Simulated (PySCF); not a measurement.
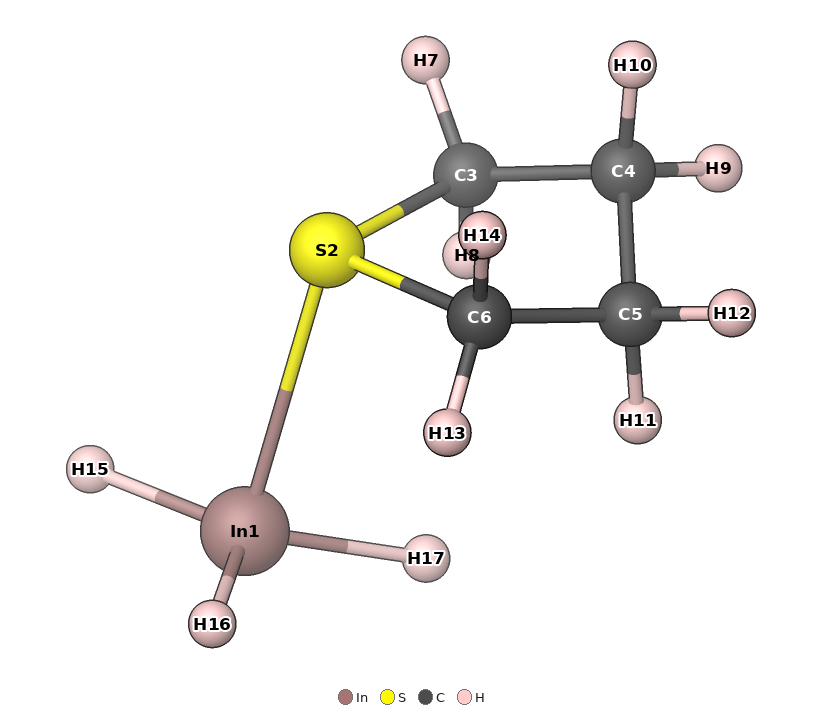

Distant atoms are faded towards the background colour. Computed geometry: PBE0-D3(BJ)/def2-SVP optimisation. No frequency run is at hand to confirm it as a minimum.

> How is the 5-membered ring S2–C3–C4–C5–C6 puckered?

It is a twist (half-chair). The Cremer–Pople amplitude Q is 0.44 Å.

> Give the torsion angles round the ring, beginning with the bond from its second to its third atom.

37°, −50°, 38°, −14°, −13°.

Time and hardware: the PBE0-D3(BJ)/def2-SVP geometry optimisation behind this (17 atoms in its input) took 1.9 min on one thread of Arm Neoverse V1, with a peak memory of 0.63 GiB. The host was shared with other jobs, which can slow a run.
